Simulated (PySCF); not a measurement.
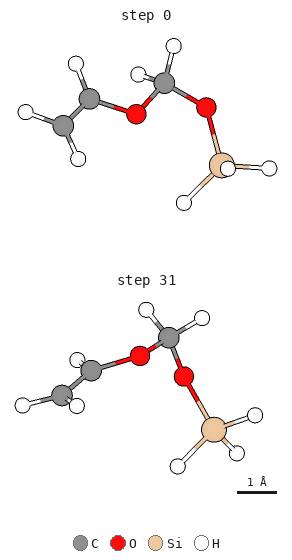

The structure of C3H8O2Si before (top) and after (bottom) a relaxation, at one scale.

The picture is a ball-and-stick view, seen at a tilt.

The start comes from GFN2-xTB. Its atoms were then displaced at random by about 0.01 Å.

These are results of PBE0-D3(BJ)/def2-SVP geometry optimisation, gas phase (PySCF 2.14.0, density-fitted response routines), not measurements. 

What changed between the two?

Answer. The energy falls by 37.6 kJ/mol in 31 geometry steps. The atom that moves furthest after the best rigid fit is an H atom (1.13 Å). Largest moves by element: H 1.13 Å, O 0.79 Å, C 0.45 Å, Si 0.21 Å. Among the contacts that change: O–Si 2.736 → 3.062 Å, C–O 1.328 → 1.384 Å, O–Si 1.631 → 1.682 Å, C–H 1.044 → 1.092 Å. Among the angles between lasting bonds that change: O–Si–H 96.8° → 105.4°, O–C–H 111.5° → 107.6°, H–Si–H 114.0° → 110.5°. Among other motions, groups turn about C–O by about 100°, C–O by about 55°.

Time and hardware: the PBE0-D3(BJ)/def2-SVP geometry optimisation behind this (14 atoms in its input) took 3.6 min of wall time on one thread of Arm Neoverse V1, with a peak memory of 0.53 GiB. The host was shared with other jobs, which can slow a run.
